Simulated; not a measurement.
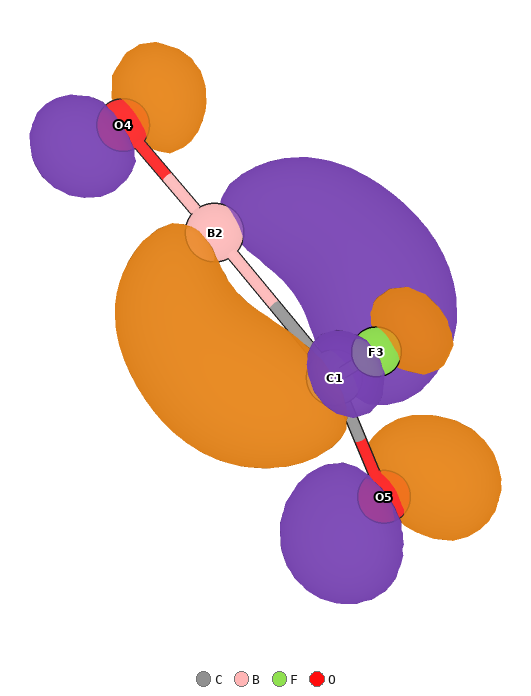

Figure 1: CBFO2 (SMILES O=BC(=O)F). The LUMO at ±0.2 Å⁻³ᐟ² (orange and purple are the two phases), seen at an oblique angle.

Geometry: B3LYP-D3(BJ)/def2-SVP.

These are results of isolated molecule in a Gaussian basis; Kohn-Sham density functional theory, functional PBE0, not measurements.

```xyz
5

C    -0.1826    0.5104    1.2515
B    -0.4872    0.2652   -0.2724
F     0.4326    1.6856    1.4598
O    -0.7397    0.0353   -1.4226
O    -0.4498   -0.2311    2.1351
```

What is the character of this orbital?

Its weight (Hirshfeld) is mainly on C1 (about 35 %), O5 (about 25 %), B2 (about 25 %), O4 (about 10 %) and F3 (about 5 %); it changes sign across the molecular plane (π type); π-bonding across C1–B2; π-antibonding (a node) across C1–O5 and B2–O4. Its energy is −3.07 eV.

The run behind this (5 atoms in its input) took 12 s of wall time on one thread of Intel Xeon at 2.5 GHz (Skylake/Cascade Lake). The host was shared, so the time is rough. The program was a development build.
